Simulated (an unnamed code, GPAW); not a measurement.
# Polarising 1T-HgBrI monolayer with a field along the normal

The dipole of the cell at several fields, atoms fixed. What does the strongest field give, and what length does the slope stand for?

**Method.** GPAW 26.7.0, plane waves (400 eV), PAW setups, PBE, 9×9 mesh, a dipole layer in the vacuum; geometry relaxed without an applied field with the unnamed code. The cell's area is 15.77 Å², and e/ε0 = 180.95 V Å.

Results, with one row withheld:

| field (V/Å) | dipole (e Å) |
| --- | --- |
| −0.2 | −0.1305 |
| −0.1 | −0.0860 |
| −0.05 | −0.0637 |
| 0.05 | −0.0191 |
| 0.1 | 0.0032 |
| 0.2 | 0.0478 |
| 0.3 | ? |

To predict: What is the dipole at 0.3 V/Å?

**Working.** A line through the 6 points has the slope α = 0.446 e Å per V/Å and the intercept p₀ = −0.0414 e Å (r.m.s. residual 2.7e−05). At 0.3 V/Å it gives p = −0.0414 + 0.446 × 0.3 = 0.0924 e Å; the run gives 0.0924 e Å, so the response stays linear to 0.1 % of the induced part. Dividing by ε0 and the area: α/(ε0 A) = 0.446 × 180.95 / 15.77 = 5.12 Å, against 3.31 Å between the outer nuclei. For a gapped layer this length is t(1 − 1/ε), so it fixes ε only once a thickness t is chosen.

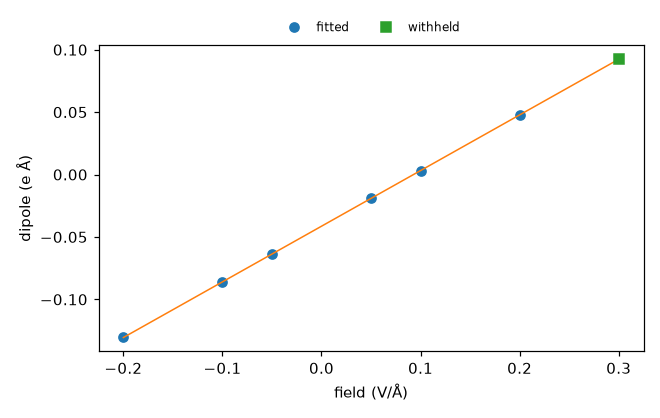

The line and the withheld run.

Caveats: This is the electronic response alone; ions that move would add to it in polar layers. No run was spin-polarised, so magnetic states weren't tested. Spin-orbit coupling is left out, which matters for the heavier atoms here.

Measured cost of this study's runs, whether or not they are used above (PBE, HgIBr, 3 atoms), on shared hosts:

| program | run | k-mesh | cutoff | hardware | runs | wall time |
| --- | --- | --- | --- | --- | --- | --- |
| unnamed code | cell relaxation | 9×9×1 | 420 eV | 4 threads of AMD EPYC 9R14 (Zen 4) | 1 | 24 s |
